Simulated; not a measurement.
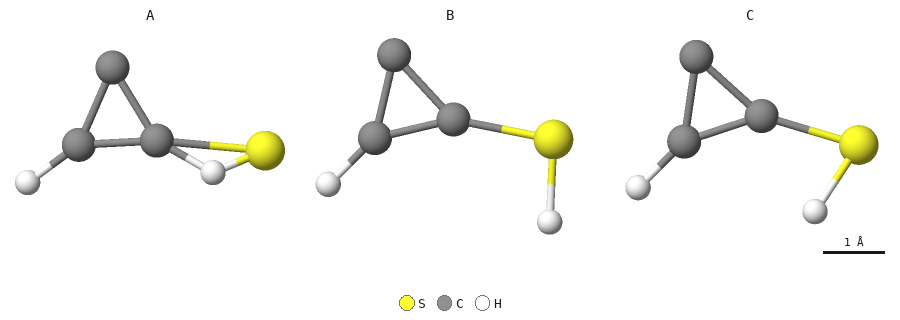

3 geometries from one relaxation of C3H2S, in shuffled order. A ball-and-stick model, seen face on.



The calculation used RKS PBE-D4/def2-SVP. Set-up: force threshold 0.03 eV/Å; at most 250 steps.

> Order the frames from highest to lowest energy.

A, C, B. They are steps 0, 5, 13, at +200.1 kcal/mol, +15.1 kcal/mol relative to the last. The atom that moves furthest after the best rigid fit is an H atom (1.03 Å). Largest moves by element: H 1.03 Å, C 0.38 Å, S 0.34 Å. Among the contacts that change: C–H 1.080 → 2.328 Å, H–S 0.968 → 1.370 Å, C–S 1.800 → 1.700 Å, C–C 1.415 → 1.449 Å. Bonds break, among them: C–H (1.08 → 2.33 Å). Among the angles between lasting bonds that change: C–S–H 30.2° → 98.1°, S–C–C 126.3° → 143.9°, S–C–C 162.1° → 155.6°. Over 12 accepted moves (13 points after the start) the energy falls by 200.1 kcal/mol. Largest force component: 28 eV/Å at the start, 0.02 eV/Å at the end. The line search rejected the trial step at point 11 of the run, counted from 0.

Run time: the run behind this (6 atoms in its input) needed 16 s on 2 threads of Intel Xeon Platinum 8259CL. The command was `dft run in.yaml --threads 2 --pin off --events-out ev --progress --plain --max-ram 4352MiB`. The host was shared, and the program was a development build.
